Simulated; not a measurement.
# Layer-resolved density of states of K/Mo(100)

The density of states of K/Mo(100), projected onto the atoms of each layer (PBE, 6 × 6 k-points in the plane). Symbols along the top name the layers, the dashed line is the Fermi level. The brightest or darkest 1 % of values share one colour.

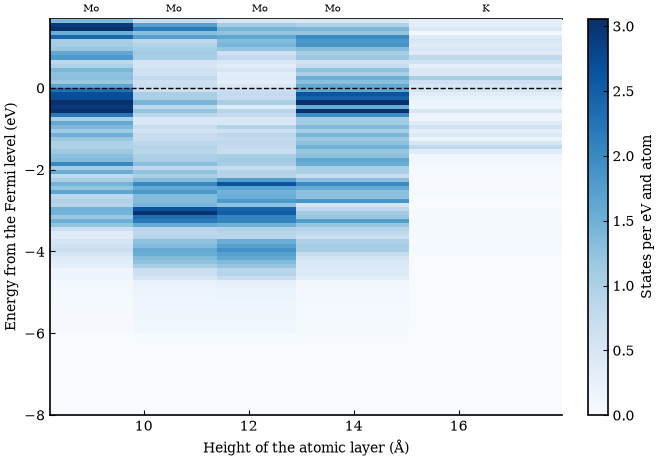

The filled K states in this window gather around −1.2 eV: 70 % of them lie within 0.75 eV of it. Within 1 eV of the Fermi level the Mo layer at 9.0 Å has the most states, 1.88 per eV and atom, and the K layer at 16.5 Å the fewest, 0.45. There is one K atom to 19.8 Å² of surface. K sits on the upper face alone, in hollows; whether it would rather sit elsewhere isn't told here. The lower face is bare. Only some of the empty bands were computed, so the map stops below the last of them and may lack states near its top.

Measured cost: 2.4 min on 4 threads of Arm Neoverse V1, shared host (relaxation of atoms and DOS, PBE, KMo8, 18 atoms, k-mesh 6×6×1, cutoff 420 eV).
